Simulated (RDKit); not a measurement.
C$_{2}$H$_{4}$OS: single-point calculation

System: C$_{2}$H$_{4}$OS, SMILES CC(=O)S.
Method: MMFF94 (RDKit 2026.09.1).

The geometry comes from this level: PBE0-D4/def2-TZVP.

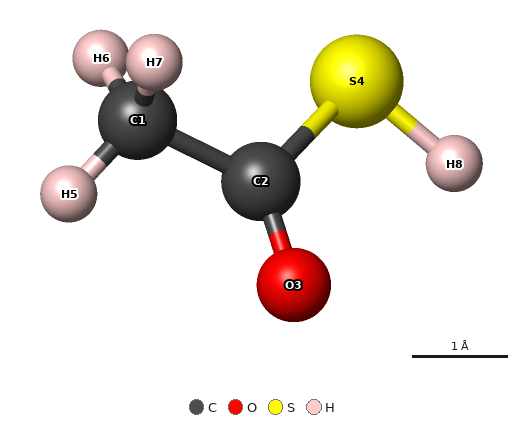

**Figure 1.** The input geometry (ball-and-stick view, seen at a tilt; atoms are numbered from 1 in the order of the input). Bond lengths as drawn: C–C 1.50 Å, C–H 1.09 Å, C–O 1.20 Å, C–S 1.79 Å and H–S 1.34 Å.

Key numbers:

```tsv
quantity	value
outcome	converged
total energy	−0.008691 hartree
largest force	2.845 eV/Å
hardware	1 thread of Arm Neoverse V1, 24 GiB of memory available, shared host
peak memory	0.075 GiB
```

The input (ff.py):
```python
# MMFF94 energy with RDKit
import json
import numpy as np
from rdkit import Chem
from rdkit.Chem import AllChem
from rdkit.Chem import rdDetermineBonds

mol = Chem.MolFromXYZFile("mol.xyz")
rdDetermineBonds.DetermineBonds(mol, charge=0)
print("perceived SMILES:", Chem.MolToSmiles(Chem.RemoveHs(mol)))
symbols = [a.GetSymbol() for a in mol.GetAtoms()]
start = mol.GetConformer().GetPositions().copy()

props = AllChem.MMFFGetMoleculeProperties(mol, mmffVariant="MMFF94")
ff = AllChem.MMFFGetMoleculeForceField(mol, props)
e = ff.CalcEnergy()
g = np.array(ff.CalcGrad()).reshape(-1, 3)
print(f"MMFF94 energy {e:.5f} kcal/mol, gradient norm {np.linalg.norm(g):.4f} kcal/mol/angstrom")
print("atom  type  charge   gradient")
for i, a in enumerate(symbols):
    print(f"{a:<2}{i + 1:<3} {props.GetMMFFAtomType(i):4d} {props.GetMMFFPartialCharge(i):8.4f}  " + " ".join(f"{c:9.4f}" for c in g[i]))
names = ["Bond", "Angle", "StretchBend", "Oop", "Torsion", "VdW", "Ele"]
terms = []
for name in names:
    for other in names:
        getattr(props, f"SetMMFF{other}Term")(other == name)
    terms.append(AllChem.MMFFGetMoleculeForceField(mol, props).CalcEnergy())
    print(f"{name:<12} {terms[-1]:11.5f} kcal/mol")
json.dump(dict(symbols=symbols, start=start.tolist(), energy=e, gradient=g.tolist(), charges_other=[props.GetMMFFPartialCharge(i) for i in range(len(symbols))], atom_types=[str(props.GetMMFFAtomType(i)) for i in range(len(symbols))], energy_term_names=names, energy_terms=terms), open("results.json", "w"))
```

File mol.xyz:
```
8

C      0.009370     1.055190    -0.001860
C      0.278630    -0.411990    -0.177640
O      1.155120    -0.860900    -0.857880
S     -0.880520    -1.440710     0.717560
H      0.927940     1.610960    -0.185020
H     -0.384160     1.280630     0.989940
H     -0.737970     1.359090    -0.739990
H     -0.368420    -2.592290     0.254890
```

Launched with:
```bash
python ff.py
```

The program's output:
```
perceived SMILES: CC(=O)S
MMFF94 energy -5.45354 kcal/mol, gradient norm 85.9965 kcal/mol/angstrom
atom  type  charge   gradient
C 1      1   0.0610     6.6655    2.5872    7.0694
C 2      3   0.6500    46.7219  -21.7274  -40.6054
O 3      7  -0.5700   -34.2485   26.5754   27.4464
S 4     15  -0.3210   -13.0352   -1.5495   11.5823
H 5      5   0.0000    -2.3420   -2.4457   -2.6917
H 6      5   0.0000    -4.0762   -1.4419   -3.1140
H 7      5   0.0000    -0.2279   -0.7774    1.1378
H 8     71   0.1800     0.5424   -1.2207   -0.8248
Bond             1.06561 kcal/mol
Angle            0.38584 kcal/mol
StretchBend     -0.09534 kcal/mol
Oop              0.01005 kcal/mol
Torsion          0.41225 kcal/mol
VdW              1.82190 kcal/mol
Ele             -9.05386 kcal/mol
```

Timing: the RDKit run behind this (8 atoms in its input) took 0.22 s of wall time on one thread of Arm Neoverse V1. The machine was shared with other jobs, which can slow a run.
